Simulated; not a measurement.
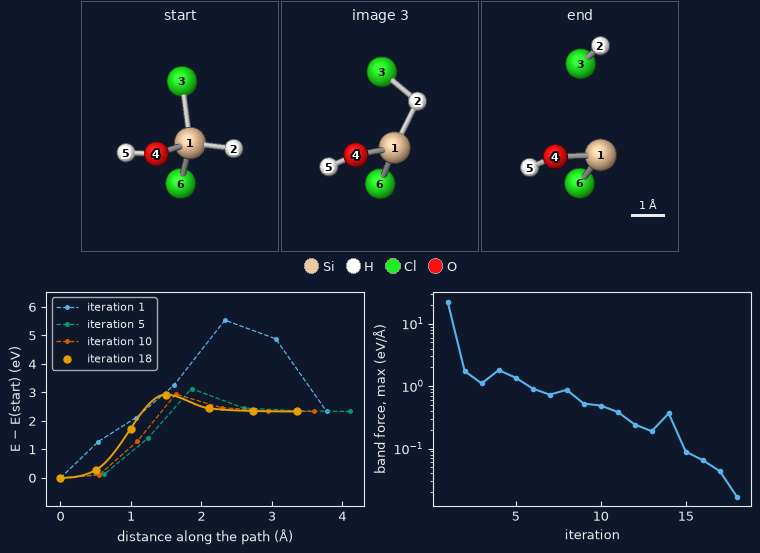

NEB run on SiH$_{2}$OCl$_{2}$. Images are numbered from 0 (start) to 6 (end). The plot follows the band through its iterations. The picture is a ball-and-stick view, seen from a free direction.

All numbers below come from RKS PBE0-D4/def2-SVP.

Input
```yaml
crystal:
  periodic: [false, false, false]
  atoms:
    - { symbol: Si, position_ang: [0.02752, -0.05418, 0.313249] }
    - { symbol: H, position_ang: [-8.2e-05, -0.090277, 1.78537] }
    - { symbol: Cl, position_ang: [1.961997, 0.152352, -0.351132] }
    - { symbol: O, position_ang: [-0.897922, 1.212555, -0.164778] }
    - { symbol: H, position_ang: [-1.01366, 1.371411, -1.107042] }
    - { symbol: Cl, position_ang: [-0.694353, -1.818962, -0.455768] }
basis:
  gaussian: { orbitals: def2-SVP }
hamiltonian:
  xc: pbe0
  dispersion: d4
neb:
  order_check: false
  images: 5
  f_tol: 0.03
  max_iterations: 60
  final_atoms:
    - { symbol: Si, position_ang: [-1.1487612, -0.31499063, 0.38993906] }
    - { symbol: H, position_ang: [1.81611406, 0.45217921, 1.88906515] }
    - { symbol: Cl, position_ang: [1.97011284, -0.11100005, 0.74059746] }
    - { symbol: O, position_ang: [-1.26396129, 1.15247656, -0.3781168] }
    - { symbol: H, position_ang: [-1.14233607, 1.18802477, -1.33599676] }
    - { symbol: Cl, position_ang: [-0.84766833, -1.59379086, -1.28558911] }
  initial_path:
    images:
      - { positions_ang: [[0.02752, -0.05418, 0.313249], [-8.2e-05, -0.090277, 1.78537], [1.961997, 0.152352, -0.351132], [-0.897922, 1.212555, -0.164778], [-1.01366, 1.371411, -1.107042], [-0.694353, -1.818962, -0.455768]] }
      - { positions_ang: [[0.01795437, -0.03644387, 0.20977188], [0.21954285, -0.05215762, 1.69881687], [2.06213929, 0.09810206, -0.04900559], [-0.85827717, 1.26349244, -0.30514946], [-1.25527034, 1.29387624, -1.00645739], [-0.80258899, -1.79397024, -0.52807732]] }
      - { positions_ang: [[0.00838874, -0.01870774, 0.10629477], [0.4391677, -0.01403824, 1.61226374], [2.16228158, 0.04385211, 0.25312082], [-0.81863234, 1.31442987, -0.44552091], [-1.49688069, 1.21634148, -0.90587278], [-0.91082499, -1.76897848, -0.60038663]] }
      - { positions_ang: [[-0.0011769, -0.0009716, 0.00281765], [0.65879255, 0.02408113, 1.52571061], [2.26242387, -0.01039783, 0.55524723], [-0.77898751, 1.36536731, -0.58589237], [-1.73849103, 1.13880672, -0.80528818], [-1.01906098, -1.74398672, -0.67269595]] }
      - { positions_ang: [[-0.383705, -0.10564461, 0.13185812], [1.04456639, 0.16678049, 1.64682879], [2.16498686, -0.0439319, 0.61703064], [-0.94064543, 1.29440373, -0.51663385], [-1.53977271, 1.15521273, -0.98219104], [-0.9619301, -1.69392144, -0.87699367]] }
      - { positions_ang: [[-0.7662331, -0.21031762, 0.26089859], [1.43034022, 0.30947985, 1.76794697], [2.06754985, -0.07746598, 0.67881405], [-1.10230336, 1.22344014, -0.44737532], [-1.34105439, 1.17161875, -1.1590939], [-0.90479921, -1.64385615, -1.08129139]] }
      - { positions_ang: [[-1.1487612, -0.31499063, 0.38993906], [1.81611406, 0.45217921, 1.88906515], [1.97011284, -0.11100005, 0.74059746], [-1.26396129, 1.15247656, -0.3781168], [-1.14233607, 1.18802477, -1.33599676], [-0.84766833, -1.59379086, -1.28558911]] }
```

Run as
```bash
dft run input.yaml --threads 1 --pin off --max-ram 2048MiB --backend cpu --events-out ev --progress --plain --runs-dir out
```

Question: Did the band converge, and can the barrier be trusted?

Answer: The result is final at these settings. The band converged in 18 iterations. The largest component of the band force went from 23 to 0.017 eV/Å. The climbing image converged on the top of the path. Its vibrational analysis gives one imaginary mode (915i cm⁻¹), as a transition state must have. The first iteration put the highest image at 5.54 eV. The energy climbs by 2.93 eV to image 3 and then falls by 0.59 eV, so the end point sits at +2.33 eV.

The run took 3.7 min on 1 thread of Arm Neoverse V1, on a shared host, peak memory 0.16 GiB.
